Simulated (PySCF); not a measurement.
**NMR shielding calculation of C5H10OPSi (charge −1)**

System: C5H10OPSi, charge −1.
Method: GIAO PBE/pcSseg-1 NMR shielding, non-relativistic, gas phase (PySCF 2.14.0).

The geometry comes from this level: GFN2-xTB. Figures and captions count atoms from 1; the log counts them from 0 in places.

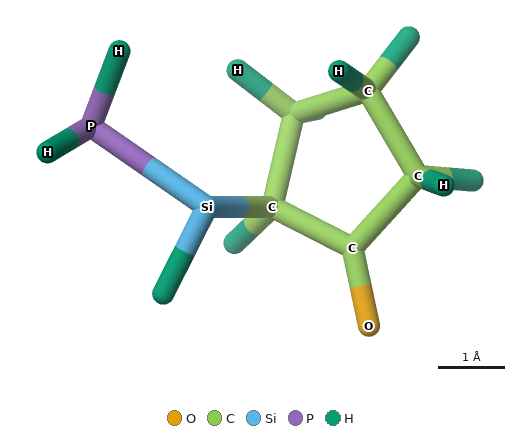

Figure 1. The structure (stick view, seen at a tilt). Bond lengths as drawn: C–C 1.44 to 1.53 Å, C–H 1.09 to 1.10 Å, C–O 1.22 Å, C–Si 2.01 Å, H–P 1.37 to 1.38 Å, H–Si 1.50 Å and P–Si 2.26 Å.

Summary:

| quantity | value |
| --- | --- |
| outcome | converged |
| total energy | −901.937407 hartree |
| HOMO | 0.64 eV |
| LUMO | 2.87 eV |
| isotropic shielding, O | −203.3 ppm |
| isotropic shielding, C | −31.5 to 159.6 ppm |
| isotropic shielding, Si | 372.6 ppm |
| isotropic shielding, P | 534.9 ppm |
| isotropic shielding, H | 27.6 to 31.1 ppm |
| hardware | 1 CPU thread, shared host |
| wall time | 47 s |
| peak memory | 0.74 GiB |

Notes:

The highest filled orbital lies above zero: either the extra electron isn't bound at this level, or the self-interaction error of the functional lifts the level.

The input:
```
{"job": {"kind": "nmr", "xc": "PBE", "basis": "pcSseg-1", "pop": false}, "charge": -1, "multiplicity": 1}
O     -0.922526    -2.494636    -1.077575
C     -0.818669    -1.440345    -0.466893
C     -1.974394    -0.443935    -0.324694
C     -1.372094     0.765238     0.384835
C     -0.152900     0.202492     1.117108
C      0.340136    -0.877452     0.178430
Si     1.227467    -0.005465    -1.397186
P      2.866656     1.088589    -0.299299
H     -2.752409    -0.920510     0.279335
H     -2.403134    -0.208670    -1.299131
H     -2.078868     1.253940     1.060813
H     -1.035878     1.493866    -0.354611
H     -0.446238    -0.218864     2.088812
H      0.608937     0.966070     1.300979
H      1.027461    -1.599203     0.613481
H      2.075411    -1.187941    -1.767363
H      3.509231     1.304908    -1.494519
H      2.249123     2.319045    -0.373730
```

The first line tells a small driver script what to run in PySCF; the rest is the geometry in Å.

Run as:
```bash
OMP_NUM_THREADS=1 python <driver script> task.json out
```

Log:
```
coarse grid: 15968 points
cycle   1  E = -901.6469322511  dE =  8.337e-01  |g| = 9.514e-01  |ddm| = 4.006e+00
cycle   2  E = -900.7093318676  dE =  9.376e-01  |g| = 2.218e+00  |ddm| = 6.333e+00
cycle   3  E = -901.7954779072  dE = -1.086e+00  |g| = 5.078e-01  |ddm| = 5.751e+00
cycle   4  E = -901.8523612391  dE = -5.688e-02  |g| = 1.676e-01  |ddm| = 7.519e-01
cycle   5  E = -901.8576669270  dE = -5.306e-03  |g| = 7.049e-02  |ddm| = 3.269e-01
cycle   6  E = -901.8591662360  dE = -1.499e-03  |g| = 2.105e-02  |ddm| = 1.531e-01
cycle   7  E = -901.8592688623  dE = -1.026e-04  |g| = 5.317e-03  |ddm| = 2.557e-02
cycle   8  E = -901.8592765242  dE = -7.662e-06  |g| = 1.422e-03  |ddm| = 1.170e-02
final grid: 144824 points
cycle   9  E = -901.9373092272  dE =  6.108e-06  |g| = 2.179e-02  |ddm| = 5.229e-02
cycle  10  E = -901.9366206767  dE =  6.886e-04  |g| = 6.217e-02  |ddm| = 7.596e-02
cycle  11  E = -901.9373993630  dE = -7.787e-04  |g| = 5.671e-03  |ddm| = 6.282e-02
cycle  12  E = -901.9374070166  dE = -7.654e-06  |g| = 8.998e-04  |ddm| = 8.200e-03
cycle  13  E = -901.9374072408  dE = -2.242e-07  |g| = 2.593e-04  |ddm| = 2.358e-03
cycle  14  E = -901.9374072646  dE = -2.380e-08  |g| = 6.011e-05  |ddm| = 6.399e-04
cycle  15  E = -901.9374072654  dE = -8.706e-10  |g| = 2.092e-05  |ddm| = 9.616e-05
```

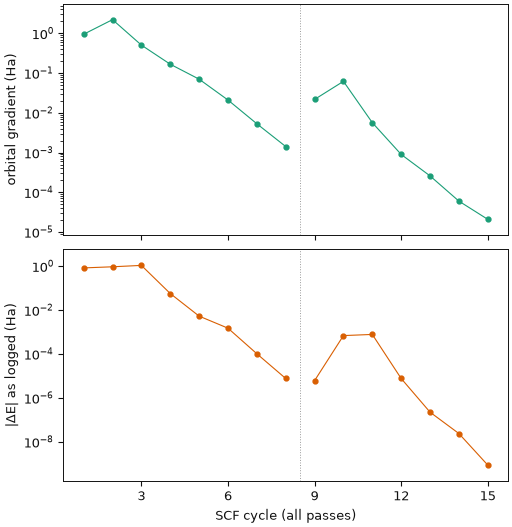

Figure 2. Convergence of the self-consistent field: orbital gradient and size of the energy change against the SCF cycle. The dotted line marks the change from a coarse to the final integration grid. The first 8 cycles use a coarse grid, the final grid takes over at cycle 9, and the field converges after 15 cycles in all.

```
converged SCF energy = -901.9374072654

GIAO shielding tensors (ppm)
atom      isotropic    diamagn.    paramagn.     s11        s22        s33       span
  0 O     -203.325     398.080    -601.405   -667.381   -305.459    362.864   1030.245
  1 C      -31.541     247.064    -278.604   -120.038    -35.232     60.648    180.686
  2 C      141.163     252.213    -111.050    120.280    138.743    164.465     44.185
  3 C      159.604     246.998     -87.394    137.654    166.691    174.468     36.814
  4 C      147.231     245.945     -98.715    129.603    149.320    162.769     33.166
  5 C      132.510     252.401    -119.891     93.206    134.958    169.365     76.160
  6 Si     372.640     879.269    -506.629    291.772    371.929    454.218    162.445
  7 P      534.903     968.402    -433.499    393.158    597.913    613.639    220.481
  8 H       30.109      29.884       0.225     26.480     28.547     35.301      8.821
  9 H       29.199      29.916      -0.717     26.268     27.658     33.671      7.403
 10 H       30.453      29.850       0.604     25.910     28.621     36.829     10.920
 11 H       28.422      29.815      -1.392     23.483     28.666     33.119      9.635
 12 H       29.683      30.954      -1.271     25.466     27.603     35.980     10.514
 13 H       29.713      31.514      -1.801     25.004     29.721     34.415      9.411
 14 H       28.451      32.525      -4.074     23.930     28.096     33.327      9.396
 15 H       27.583      31.220      -3.637     23.535     27.914     31.301      7.766
 16 H       30.837      31.704      -0.866     26.808     28.491     37.213     10.405
 17 H       31.079      31.723      -0.644     25.473     30.007     37.757     12.284
```

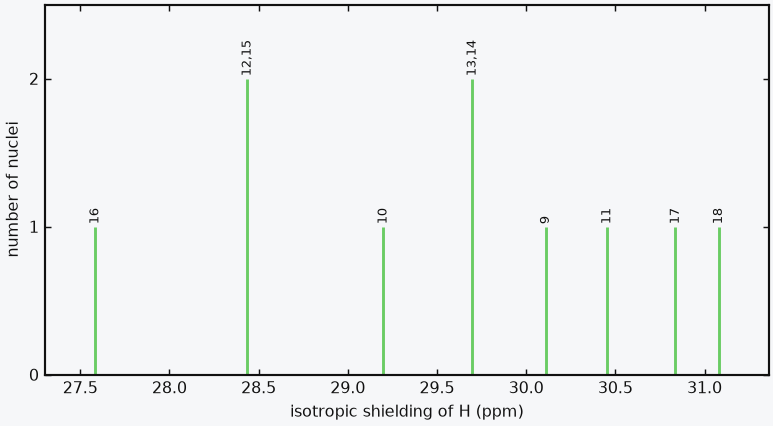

Figure 3. Isotropic shieldings of the hydrogen nuclei in this fixed geometry, labelled by atom number; shielding grows to the right, so chemical shift grows to the left. The least shielded is H16 (27.6 ppm), the most shielded H18 (31.1 ppm).

Hardware: one thread of Arm Neoverse V1. The machine was shared with other jobs.
